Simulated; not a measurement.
# States layer by layer in K/Ni(100)

The density of states of K/Ni(100), projected onto the atoms of each layer (PBE, 6 × 6 k-points in the plane). Symbols along the top name the layers, the dashed line is the Fermi level. The brightest or darkest 1 % of values share one colour.

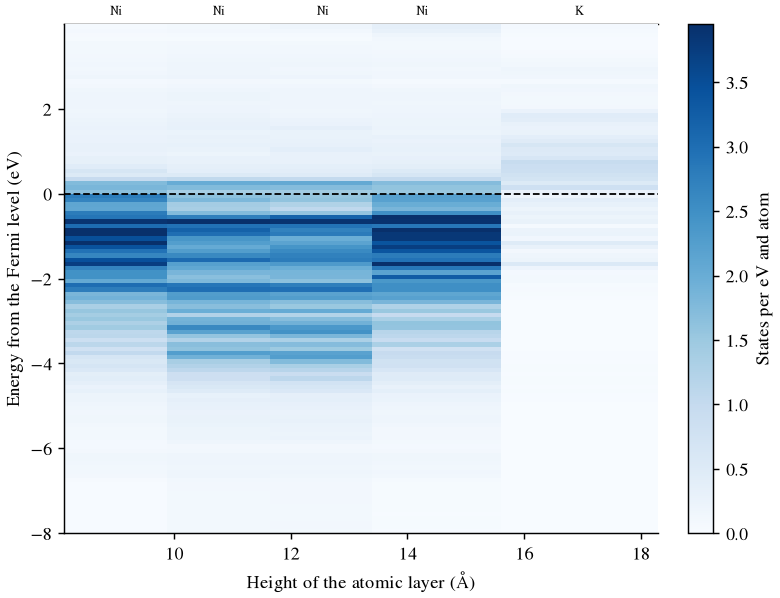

Within 1 eV of the Fermi level the Ni layer at 9.0 Å has the most states, 2.03 per eV and atom, and the K layer at 16.9 Å (one atom a cell, where full layers have four) the fewest, 0.47. There is one K atom to 24.8 Å² of surface. K sits on the upper face alone, in hollows; whether it would rather sit elsewhere isn't told here. The lower face is bare.

Values given without a source come from calculations.

Cost of the run (relaxation of atoms and DOS, PBE, spin-polarised, KNi16, 17 atoms, k-mesh 6×6×1, cutoff 420 eV): 10 min of wall time on 4 threads of Arm Neoverse V1, shared host.
